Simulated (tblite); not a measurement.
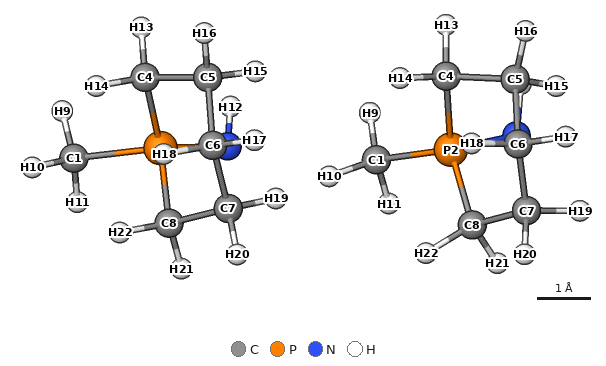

Two geometries of C₆H₁₄NP, drawn at one scale. One is the start of a relaxation, the other its converged end. A ball-and-stick model, seen from a free direction.

The calculation used GFN2-xTB geometry optimisation, gas phase in tblite 0.8.0. 

### Which of the two is the end point?

The left one is the relaxed one. After 51 geometry steps the energy has fallen by 87.9 kJ/mol. The atom that moves furthest after the best rigid fit is an H atom (0.66 Å). Largest moves by element: H 0.66 Å, N 0.35 Å, P 0.30 Å, C 0.15 Å. Near-neighbour distances that change, for instance: C–P 1.796 → 1.853 Å, N–P 1.599 → 1.556 Å, C–C 1.486 → 1.527 Å, C–H 1.127 → 1.092 Å. Among the angles between lasting bonds that change: C–P–N 106.4° → 119.5°, C–P–C 114.9° → 102.9°, C–P–C 115.0° → 105.2°. Groups turn about C–C by about 25°, N–P by about 25°.

Timing: the GFN2-xTB geometry optimisation behind this (22 atoms in its input) took 0.4 s on one thread of Arm Neoverse V1, with a peak memory of 0.24 GiB. The host was shared, so the time is rough.
